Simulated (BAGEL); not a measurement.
# B2NH4Cl (SMILES BNBCl) at PBE0/def2-SVPD (density fitting with qzvpp-jkfit)

What is the energy change on altering one bond length of B2NH4Cl at PBE0/def2-SVPD (density fitting with qzvpp-jkfit)? 

Program for the calculation: BAGEL 1.2.2.

1 further run of the same task is left out (set aside as unsound or not needed).

## Step 1: The structure to begin with

The species is B2NH4Cl (8 atoms), meant as a singlet with charge 0. SMILES: `BNBCl`. Geometry: relaxed at GFN2-xTB. This is one conformer, not always the lowest.

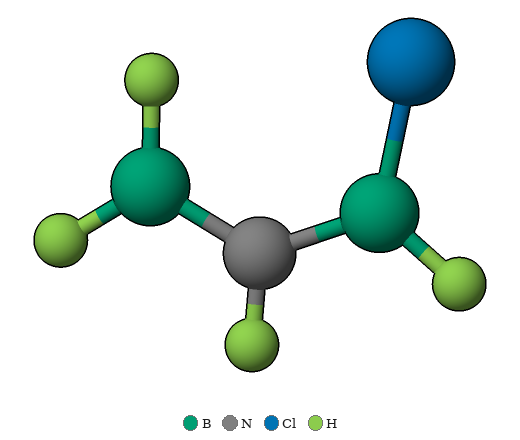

The structure, seen from a chosen angle (boron teal, nitrogen grey, chlorine blue, hydrogen green).

## Step 2: A single-point energy at PBE0/def2-SVPD (density fitting with qzvpp-jkfit)

dft.json

```json
{ "bagel": [

{
  "title": "molecule",
  "basis": "def2-svpd.json",
  "df_basis": "qzvpp-jkfit",
  "angstrom": true,
  "geometry": [
    { "atom": "B", "xyz": [    0.119760,    1.186110,   -0.529060 ] },
    { "atom": "N", "xyz": [   -0.027290,    0.190150,    0.463460 ] },
    { "atom": "B", "xyz": [   -0.107510,   -1.219800,    0.350540 ] },
    { "atom": "Cl", "xyz": [   -0.030010,   -1.983590,   -1.167180 ] },
    { "atom": "H", "xyz": [    0.193210,    0.874390,   -1.651160 ] },
    { "atom": "H", "xyz": [    0.164800,    2.305620,   -0.191760 ] },
    { "atom": "H", "xyz": [   -0.084540,    0.530670,    1.413790 ] },
    { "atom": "H", "xyz": [   -0.228410,   -1.883540,    1.311370 ] }
  ]
},
{ "title": "ks", "xc_func": "pbe0" },
{ "title": "print", "file": "orbitals.molden", "orbitals": true }

]}
```

The basis set def2-SVPD is read from a file made from the Basis Set Exchange's data (not shown).

The run is started by

```console
$ BAGEL_NUM_THREADS=1 BAGEL dft.json > dft.out
```

Standard output:

```text
* using 1 threads per process

  ===============================================================
  ===============================================================

  *** Geometry ***

  { "atom" : "B", "xyz" : [      0.226314,      2.241423,     -0.999779 ] },
  { "atom" : "N", "xyz" : [     -0.051571,      0.359331,      0.875812 ] },
  { "atom" : "B", "xyz" : [     -0.203164,     -2.305088,      0.662425 ] },
  { "atom" : "Cl", "xyz" : [     -0.056711,     -3.748442,     -2.205651 ] },
  { "atom" : "H", "xyz" : [      0.365114,      1.652358,     -3.120240 ] },
  { "atom" : "H", "xyz" : [      0.311427,      4.356990,     -0.362374 ] },
  { "atom" : "H", "xyz" : [     -0.159757,      1.002821,      2.671676 ] },
  { "atom" : "H", "xyz" : [     -0.431632,     -3.559375,      2.478130 ] },

  Number of auxiliary basis functions:      427

  Since a DF basis is specified, we compute 2- and 3-index integrals:
    o Being stored without compression. Storage requirement is 0.048 GB

  Number of basis functions:      119
  Number of electrons      :       38

    * METHOD: MOLECULE                             0.21

  *** Kohn-Sham DFT ***

    * Removing 15240 points whose weight is below 1.00e-10
    * Grid points: 104008

  === Nuclear Repulsion ===
   127.5774278340

       - DIIS with orbital gradients will be used.

  === KS iteration (pbe0 / def2-svpd.json) ===
      0       -528.47880859          0.12237571           0.50
      1       -525.98550792          0.15129980           0.58
      2       -516.50495190          0.14703335           0.39
      3       -532.54188656          0.18272748           0.42
      4       -564.26285535          0.04558885           0.43
      5       -566.47873932          0.01815981           0.38
      6       -566.59624633          0.00826026           0.35
      7       -566.64734817          0.00263605           0.35
      8       -566.65001129          0.00203357           0.36
      9       -566.65219211          0.00036509           0.36
     10       -566.65226336          0.00006585           0.36
     11       -566.65226611          0.00001329           0.36
     12       -566.65226625          0.00000398           0.37
     13       -566.65226625          0.00000285           0.36
     14       -566.65226626          0.00000062           0.36
     15       -566.65226626          0.00000022           0.37
     16       -566.65226626          0.00000012           0.39
     17       -566.65226626          0.00000003           0.37
     18       -566.65226626          0.00000001           0.37
    * SCF iteration converged.

    * Permanent dipole moment:
           (    0.035835,    -0.293200,    -0.650933) a.u.

    * METHOD: KS                                   8.01

    * METHOD: PRINT                                0.01

  ===============================================================
```

It took 8.7 s on 1 thread of Intel Xeon 6975P-C (Granite Rapids), shared host; peak memory 0.55 GiB.

## Step 3: The distorted shape

calc.json

```json
{ "bagel" : [

{
  "title" : "molecule",
  "basis" : "def2-svpd.json",
  "df_basis" : "qzvpp-jkfit",
  "angstrom" : true,
  "geometry" : [
    { "atom" : "B", "xyz" : [    0.137891,    1.285647,   -0.673150 ] },
    { "atom" : "N", "xyz" : [   -0.009159,    0.289687,    0.319370 ] },
    { "atom" : "B", "xyz" : [   -0.089379,   -1.120263,    0.206450 ] },
    { "atom" : "Cl", "xyz" : [   -0.011879,   -1.884053,   -1.311270 ] },
    { "atom" : "H", "xyz" : [    0.211341,    0.973927,   -1.795250 ] },
    { "atom" : "H", "xyz" : [    0.182931,    2.405157,   -0.335850 ] },
    { "atom" : "H", "xyz" : [   -0.066409,    0.630207,    1.269700 ] },
    { "atom" : "H", "xyz" : [   -0.228410,   -1.883540,    1.311370 ] }
  ]
},
{
  "title" : "ks",
  "xc_func" : "pbe0"
},
{
  "title" : "print",
  "file" : "orbitals.molden",
  "orbitals" : true
}

]}
```

The basis set def2-SVPD is read from a file made from the Basis Set Exchange's data (not shown).

The run is started by

```console
$ BAGEL_NUM_THREADS=1 BAGEL calc.json > calc.out
```

Standard output:

```text
* using 1 threads per process

  ===============================================================
  ===============================================================

  *** Geometry ***

  { "atom" : "B", "xyz" : [      0.260576,      2.429521,     -1.272069 ] },
  { "atom" : "N", "xyz" : [     -0.017308,      0.547429,      0.603522 ] },
  { "atom" : "B", "xyz" : [     -0.168902,     -2.116990,      0.390134 ] },
  { "atom" : "Cl", "xyz" : [     -0.022448,     -3.560344,     -2.477941 ] },
  { "atom" : "H", "xyz" : [      0.399377,      1.840455,     -3.392531 ] },
  { "atom" : "H", "xyz" : [      0.345689,      4.545088,     -0.634665 ] },
  { "atom" : "H", "xyz" : [     -0.125495,      1.190919,      2.399385 ] },
  { "atom" : "H", "xyz" : [     -0.431632,     -3.559375,      2.478130 ] },

  Number of auxiliary basis functions:      427

  Since a DF basis is specified, we compute 2- and 3-index integrals:
    o Being stored without compression. Storage requirement is 0.048 GB

  Number of basis functions:      119
  Number of electrons      :       38

    * METHOD: MOLECULE                             0.18

  *** Kohn-Sham DFT ***

    * Removing 15047 points whose weight is below 1.00e-10
    * Grid points: 104201

  === Nuclear Repulsion ===
   126.9351093217

       - DIIS with orbital gradients will be used.

  === KS iteration (pbe0 / def2-svpd.json) ===
      0       -526.77449007          0.09751068           0.41
      1       -526.89925022          0.17366713           0.46
      2       -512.76938906          0.15500989           0.46
      3       -535.24240052          0.15865169           0.41
      4       -566.21606330          0.02804978           0.43
      5       -566.53972696          0.01329320           0.40
      6       -566.63641850          0.00301172           0.41
      7       -566.64246566          0.00166429           0.44
      8       -566.64500299          0.00028988           0.40
      9       -566.64503959          0.00014924           0.42
     10       -566.64505097          0.00001846           0.41
     11       -566.64505114          0.00000546           0.46
     12       -566.64505116          0.00000167           0.41
     13       -566.64505116          0.00000074           0.41
     14       -566.64505116          0.00000016           0.40
     15       -566.64505116          0.00000004           0.41
     16       -566.64505116          0.00000002           0.41
     17       -566.64505116          0.00000000           0.42
    * SCF iteration converged.

    * Permanent dipole moment:
           (    0.025387,    -0.340984,    -0.561369) a.u.

    * METHOD: KS                                   8.13

    * METHOD: PRINT                                0.02

  ===============================================================
```

It took 9 s on 1 thread of Intel Xeon 6975P-C (Granite Rapids), shared host; peak memory 0.56 GiB.

## Step 4: Outcome

At PBE0/def2-SVPD (density fitting with qzvpp-jkfit):

| quantity | value |
| --- | --- |
| first shape: total energy | -566.65227 Eh |
| first shape: dipole moment | 1.82 D |
| first shape: HOMO energy | -8.85 eV |
| first shape: LUMO energy | -1.52 eV |
| first shape: HOMO–LUMO gap | 7.33 eV |
| distorted shape: total energy | -566.64505 Eh |
| distorted shape: dipole moment | 1.67 D |
| distorted shape: HOMO energy | -8.74 eV |
| distorted shape: LUMO energy | -1.57 eV |
| distorted shape: HOMO–LUMO gap | 7.18 eV |
| energy change with the B3–H8 bond stretched from 1.174 to 1.350 Å | 0.196 eV |

In words: With the B3–H8 bond stretched from 1.174 to 1.350 Å the energy rises by 0.20 eV (18.9 kJ/mol). The first shape isn't relaxed at this level, so the change isn't measured from a minimum.
